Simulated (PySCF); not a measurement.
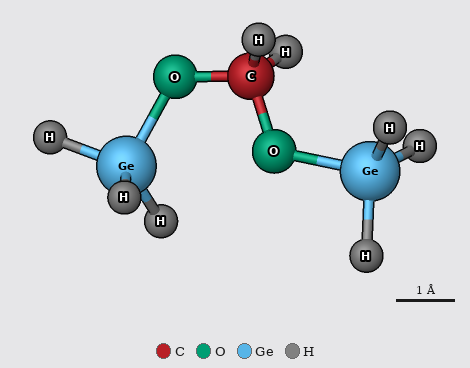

Fig. 1: The input geometry (ball-and-stick view, seen at a tilt). Sticks mark near contacts. Bond lengths as drawn: C–H 1.10 Å, C–O 1.37 to 1.40 Å, Ge–H 1.49 to 1.50 Å and Ge–O 1.76 to 1.78 Å.

# Run report: CH₈Ge₂O₂, excited-state calculation

System: CH₈Ge₂O₂, SMILES [GeH3][O]C[O][GeH3].
Method: TDA BLYP/aug-pcseg-1, vertical, IEF-PCM benzene (non-equilibrium linear response), core orbitals frozen in the response (PySCF 2.14.0).

The geometry comes from this level: GFN2-xTB.

What the program printed
```
coarse grid: 50152 points
cycle   1  E = -4346.7261870199  dE = -6.230e-01  |g| = 1.072e+00  |ddm| = 5.483e+00
cycle   2  E = -4345.3140845228  dE =  1.412e+00  |g| = 2.766e+00  |ddm| = 5.686e+00
cycle   3  E = -4346.9286211669  dE = -1.615e+00  |g| = 2.232e-01  |ddm| = 4.510e+00
cycle   4  E = -4346.9393582511  dE = -1.074e-02  |g| = 1.050e-01  |ddm| = 7.375e-01
cycle   5  E = -4346.9419571989  dE = -2.599e-03  |g| = 3.342e-02  |ddm| = 1.902e-01
cycle   6  E = -4346.9421832271  dE = -2.260e-04  |g| = 9.444e-03  |ddm| = 5.143e-02
cycle   7  E = -4346.9421990301  dE = -1.580e-05  |g| = 4.480e-03  |ddm| = 1.572e-02
cycle   8  E = -4346.9422029106  dE = -3.881e-06  |g| = 8.100e-04  |ddm| = 6.530e-03
final grid: 102680 points
cycle   9  E = -4346.9422215022  dE =  3.804e-07  |g| = 1.841e-03  |ddm| = 1.155e-02
cycle  10  E = -4346.9422183750  dE =  3.127e-06  |g| = 4.450e-03  |ddm| = 7.087e-03
cycle  11  E = -4346.9422221567  dE = -3.782e-06  |g| = 2.012e-04  |ddm| = 4.836e-03
cycle  12  E = -4346.9422221656  dE = -8.901e-09  |g| = 6.586e-05  |ddm| = 4.729e-04
cycle  13  E = -4346.9422221664  dE = -8.304e-10  |g| = 9.916e-06  |ddm| = 9.535e-05
```

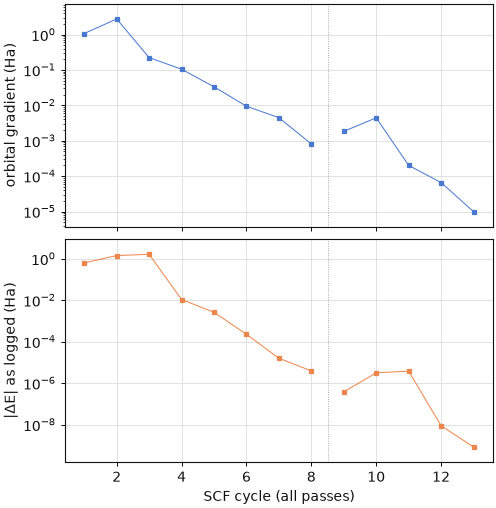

Fig. 2: Convergence of the self-consistent field: orbital gradient and size of the energy change against the SCF cycle. The dotted line marks the change from a coarse to the final integration grid. The first 8 cycles use a coarse grid, the final grid takes over at cycle 9, and the field converges after 13 cycles in all.

```
converged SCF energy = -4346.9422221664

Static polarisability (au): isotropic 95.809, principal 85.815 91.545 110.068

Singlet excitations
state   eV       nm        f      main configurations
  1   4.8824    253.9   0.01455   H->L 1.00

Triplet excitations (Tamm-Dancoff, eV): 4.8211 5.0814
```

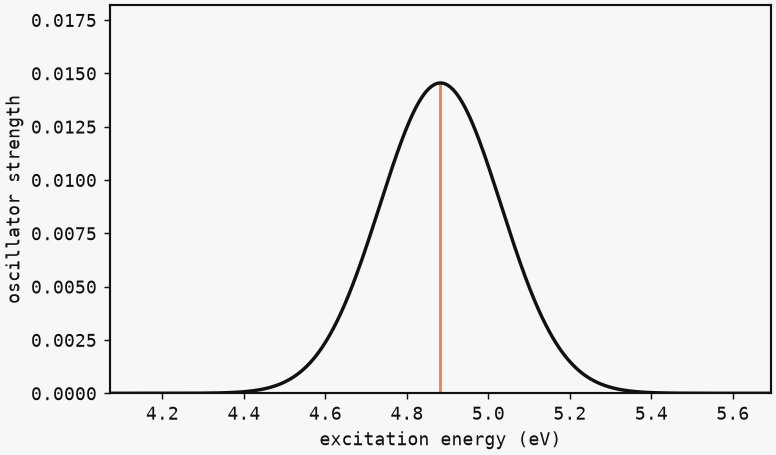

Fig. 3: Computed excitations as sticks (degenerate states added up, dark ones marked on the axis), with a Gaussian envelope of 0.35 eV full width at half maximum, scaled to the tallest. Of the 1 states the lowest lies at 4.88 eV (f = 0.015); the strongest line is at 4.88 eV, or 254 nm (f = 0.015).

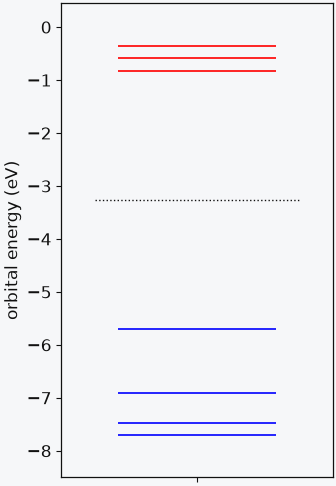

Fig. 4: Orbital energies near the frontier; the dotted line parts filled from empty levels, and levels within 0.02 eV of each other stand side by side. Highest filled −5.70 eV, lowest empty −0.83 eV, 4.87 eV apart.

The run was set up as follows.

The input
```
{"job": {"kind": "uv", "xc": "BLYP", "basis": "aug-pcseg-1", "nstates": 1, "ntriplets": 2, "tda": true, "solvent": "benzene"}, "charge": 0, "multiplicity": 1}
C      0.108662     1.054332     0.359870
O     -0.452618    -0.180762     0.006293
Ge    -2.158095    -0.504762     0.289775
O      1.453311     1.022905     0.110073
Ge     2.121295    -0.448418    -0.626270
H     -0.362987     1.864922    -0.221906
H     -0.066219     1.262167     1.429572
H     -2.965675     0.497945    -0.486271
H     -2.262709    -1.896849    -0.221670
H     -2.423164    -0.364930     1.762342
H      3.542914    -0.000186    -0.698526
H      1.942396    -1.629421     0.277303
H      1.522888    -0.676943    -1.980583
```

The first line tells a small driver script what to run in PySCF; the rest is the geometry in Å.

Launch command:
```bash
OMP_NUM_THREADS=1 python <driver script> task.json out
```

Key numbers

```tsv
quantity	value
outcome	converged
total energy	−4346.942222 hartree
HOMO	−5.70 eV
LUMO	−0.83 eV
dipole moment	2.42 D
mean polarisability	95.81 a.u.
lowest singlet excitation	4.88 eV
hardware	1 CPU thread, shared host
wall time	22 s
peak memory	0.88 GiB
```

Spin–orbit coupling is left out, which matters for the heavy atoms.

Hardware used: one thread of Arm Neoverse V2. The machine was shared with other jobs.
